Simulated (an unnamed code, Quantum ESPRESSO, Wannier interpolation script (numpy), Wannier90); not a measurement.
# 2H MnSe2 monolayer in the unnamed code and in Quantum ESPRESSO with Wannier90, part 3 of 3

The same cell of 2H MnSe2 monolayer goes through two programs. Which numbers are robust?

unnamed code, and Quantum ESPRESSO with Wannier90; PBE, plane waves, spinors with spin–orbit coupling; Wannier interpolation.

So far. Step 7 (Berry-phase sums): On the meshes from coarse to fine the spin Hall component z:xy at 100 K reads 0.000, 0.003 and 0.003 (hbar/e) e²/h. The value is small. Step 8 (The state with spin–orbit coupling, Quantum ESPRESSO): The run ends ferromagnetic, in the typed pattern.

## 12. Interpolation on dense meshes

Level of this step: Wannier interpolation of PBE plane-wave DFT on spinors with spin-orbit coupling, PseudoDojo norm-conserving fully relativistic potentials; rigid bands, intrinsic parts; majority spin along the axis (Wannier interpolation script (numpy)).

The same sums are made on Wannier90's model.

A script takes Wannier90's subspace and gauge as they are, with no iterations of its own, and reads the exact spin matrices. Pairs of states closer than 0.02 eV are damped in the spin and orbital sums (the key broadening serves the optics alone). Meshes are rounded to multiples of the Wannier mesh, and the results are averaged over the point group, which imposes its zeros and equalities. The cell holds 16.4 Å along the normal, vacuum included. Logs give S/cm of that cell; tables and results give the sheet's conductance, and components with a current or field along the normal have no meaning. The axis is that of the majority spin, which the programs print as a positive magnetization.

File berry.in:

```
seed = w
model = wannier90
reduce_mesh = true
fermi_energy = 1.15493
temperature = 100
threads = 4
electrons = 19
moments = -0.000 -0.000 2.468  0.000 -0.000 -0.137  -0.000 0.000 -0.137
meshes = 55 55 1  120 120 1  180 180 1
outer_window = -13.94 21.83
frozen_window = -13.94 4.15
broadening = 0.2
plane = -0.5 -0.5 -0.0  1 0 0  0 1 0
plane_points = 61
node_window = 0.2
node_mesh = 14
```

The run is started by

```
$ python berry.py berry.in
```

The program printed:

```text
Wannier interpolation of Berry-phase quantities

 bands 94, functions 28, k-points 25 (5 5 1), neighbours 8
 states in the outer window: 76 to 93; frozen: 26 to 26
 subspace: Omega_I = 28.6584 A^2 [...]; least singular value of the projections 3.87e-01; [...]; share on the trial orbitals 0.9658
 total spread 39.0397 A^2
   n      centre (A)                     spread (A^2)
   1   -0.0002    0.0001    8.1750     2.1358
   2   -0.0002    0.0001    8.1750     2.2730
   3    0.0000    0.0000    8.1750     0.6642
   4    0.0000    0.0000    8.1750     0.9362
   5    0.0000   -0.0046    8.1750     0.6403
   6    0.0000   -0.0080    8.1750     0.7721
[...]
sums are averaged over 12 operations of the point group (6 with time reversal)
 Fermi level of the model for 19 electrons at 100 K: 1.1443 eV (-11 meV from the typed one)
 model ready after 1 s

 anomalous Hall conductivity at the Fermi level (S/cm)
   mesh            T = 0: yz          zx          xy    |  T: yz          zx          xy       seconds   points summed
   55   55    1          0.0         0.0       -35.2  |         0.0         0.0       -34.7       1.0      3025
  120  120    1          0.0         0.0       -35.0  |         0.0         0.0       -34.2       0.9      2725
  180  180    1          0.0         0.0       -34.4  |         0.0         0.0       -34.1       1.9      5875
 mesh 55 55 1: spin Hall z:xy x:yz y:zx       0.4       0.9       0.3; orbital     307.7    -188.1      23.3; Nernst   0.000   0.000   0.042
 mesh 120 120 1: spin Hall z:xy x:yz y:zx       0.2       0.8       0.4; orbital     306.8    -187.4      23.7; Nernst   0.000   0.000   0.043
 mesh 180 180 1: spin Hall z:xy x:yz y:zx       0.2       0.7       0.4; orbital     307.1    -187.1      23.6; Nernst   0.000   0.000   0.038
 largest part removed by the averaging on the shifted mesh 55 55 1 (noise of model and mesh): ahc 0, shc 0, ohc 0

 at the Fermi level, T = 100 K: states below 18.999, density of states 2.688 /eV a cell
 anomalous Nernst conductivity yz zx xy (A/(m K)):     0.000     0.000     0.038
 plasma energies xx yy zz (eV):    2.242    2.242    0.000
 spin moment of the model (muB):    0.000    0.000    2.251
 orbital moment about the atoms (muB):   0.0000   0.0000   0.0907
 spin Hall conductivity ((hbar/e) S/cm); rows current, columns field
   x         0.0        0.0        0.0
             0.0        0.0        0.7
             0.0       -0.4        0.0
   y         0.0        0.0       -0.7
             0.0        0.0        0.0
             0.4        0.0        0.0
   z         0.0        0.2        0.0
            -0.2        0.0        0.0
             0.0        0.0        0.0
 orbital (atom-centred) Hall conductivity ((hbar/e) S/cm); rows current, columns field
   x         0.0        0.0        0.0
             0.0        0.0     -187.1
             0.0      -23.6        0.0
   y         0.0        0.0      187.1
             0.0        0.0        0.0
            23.6        0.0        0.0
   z         0.0      307.1        0.0
          -307.1        0.0        0.0
             0.0        0.0        0.0
[...]
curvature map on 61 x 61 points: largest |Omega| x y z (A^2)        0.0        0.0        6.6

 touching points of neighbouring bands within 0.2 eV: 14 found (0 s; the search isn't exhaustive)
    k (fractional)              lower band  E-EF (eV)  Chern number
   0.3013  -0.0536   0.0000       19      -0.011 line or unresolved
  -0.0535   0.3013   0.0000       19      -0.011 line or unresolved
  -0.2777   0.1544   0.0000       19       0.114 line or unresolved
   0.1544  -0.2777   0.0000       19       0.113 line or unresolved
  -0.1339  -0.1352   0.0000       20       0.174 line or unresolved
  -0.1124   0.2707   0.0000       20       0.169 line or unresolved
   0.2708  -0.1115   0.0000       20       0.169 line or unresolved
   0.1514  -0.2703   0.0000       20       0.179 line or unresolved
  -0.2703   0.1515   0.0000       20       0.179 line or unresolved
   0.0627   0.2414   0.0000       19      -0.025 line or unresolved
   0.2414   0.0627   0.0000       19      -0.025 line or unresolved
  -0.2745   0.3094   0.0000       19      -0.072 line or unresolved
   0.3094  -0.2744   0.0000       19      -0.072 line or unresolved
   0.1354   0.1351   0.0000       20       0.173 line or unresolved

 done after 7 s
```

It took 7.1 s on 4 threads of Arm Neoverse V2, shared host; peak memory 0.19 GiB.

The model follows the run's bands within 1.5 eV of the Fermi energy to 18 meV r.m.s. and 62 meV at worst, inside the 50 and 400 meV that were set as limits.

On the meshes from coarse to fine the Hall conductance at 100 K reads -0.147, -0.144 and -0.144 e²/h. The last step changes it by under 1 %, so at the Fermi energy the sum has settled for this model.

On the meshes from coarse to fine the spin Hall component z:xy at 100 K reads 0.002, 0.001 and 0.001 (hbar/e) e²/h. The value is small.

## 13. Side by side

Potentials: norm-conserving in the unnamed code, norm-conserving in Quantum ESPRESSO (the same PseudoDojo files). Cutoffs 1040 and 1115.7 eV, self-consistent meshes 7×7×1 and 7×7×1, smearing 0.05 and 0.05 eV.

```
                                              quantity  unnamed  Quantum ESPRESSO
                          Hall conductivity, xy (e²/h)   -0.149            -0.144
                        Nernst conductivity, xy (nA/K)    0.043             0.062
                spin Hall conductivity ((hbar/e) e²/h)    0.003             0.001
miss along the path near the Fermi energy, r.m.s. (eV)  0.01588            0.0177
```

The runs together. The anomalous Hall conductivity by shift of the Fermi energy, zero at the neutral filling:

```
shift of the Fermi energy (eV)  unnamed (e²/h)  Quantum ESPRESSO (e²/h)
                         -1.50         -0.206                   -0.109
                         -1.25          0.591                    0.681
                         -1.00          0.012                    0.028
                         -0.75         -0.032                   -0.013
                         -0.50          0.024                    0.019
                         -0.25          -0.03                   -0.017
                          0.00         -0.149                   -0.144
                          0.25          0.119                    0.043
                          0.50         -0.275                   -0.292
                          0.75         -0.444                   -0.471
                          1.00         -0.695                   -0.712
                          1.25         -0.275                   -0.284
                          1.50          0.634                    0.246
```

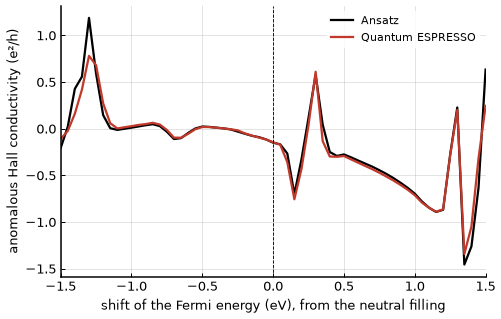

Anomalous Hall conductivity against shift of the Fermi energy.

## 14. Size in conductance quanta

The log gives -34.1 S/cm for a cell 16.35 Å high. A sheet's conductance is that value times the height: -34.1 S/cm × 16.35×10⁻⁸ cm = -0.558×10⁻⁵ S. One quantum is e²/h = 3.874×10⁻⁵ S, so the sheet carries -0.144 e²/h, whatever the vacuum.

## 15. What came out

```
Hall conductivity, xy, unnamed           : -0.149 e²/h
Hall conductivity, xy, Quantum ESPRESSO  : -0.144 e²/h
spin Hall conductivity, unnamed          : 0.003 (hbar/e) e²/h
spin Hall conductivity, Quantum ESPRESSO : 0.001 (hbar/e) e²/h
```

In words: The Hall conductivities, -0.149 and -0.144, differ by 3.4 % of the larger, which lies inside the last mesh step of the sums (0.0055), so no difference between the programs is shown. At the Fermi energy the spin Hall values are small in both programs, 0.003 and 0.001. In doubt for the unnamed code: the spin Hall value (on the coarsest mesh the averaging over the point group removed a part that isn't small against it). A shift of the Fermi energy by ±0.1 eV moves the largest component of the unnamed-code model between -0.265 and -0.09 e²/h, so doping, disorder or another functional can change it much. Over the scan the two curves (xy) lie furthest apart at a shift of -1.30 eV (1.19 against 0.781), which is 28 % of the larger curve's peak; it is a single point of the scan and may be an artefact of the mesh. Both models are summed by one script on like meshes, so this tests the states and the Wannier functions, not the sum. The spin operators differ too: projected for the unnamed code, exact for Quantum ESPRESSO. The self-consistent runs give net moments of 2.22 and 2.22 μB a cell. In the results only the spin Hall component with the spin along the moments is given; where spin–orbit splittings are small, it also hangs on the damping of close pairs (0.02 eV here). Only the intrinsic part is computed; wherever there are carriers, scattering adds side-jump and skew parts of either sign. The typed magnetic state was kept; it was not shown to be the lowest, and a real sample may order otherwise.

[Logs and program files are shortened in this print: banners, set-up blocks, solver, clock and traceback lines can be left out without a mark of their own.]

[Logs are printed without paths, hosts, clocks, repeated set-up lines and the standing remarks that a program may print on its own settings, such as how far it seeks lower states.]

[Hosts, paths, dates, database ids (printed as entryN), source tags and the programs' standing remarks are cut or masked in the printed files.]

[Where a cell is said to come from a database of computed structures, the database is the Materials Project.]

[Lattice constants of own cells that a recipe calls measured were typed without a cited source.]

[This study's Quantum ESPRESSO runs used version 7.5.]
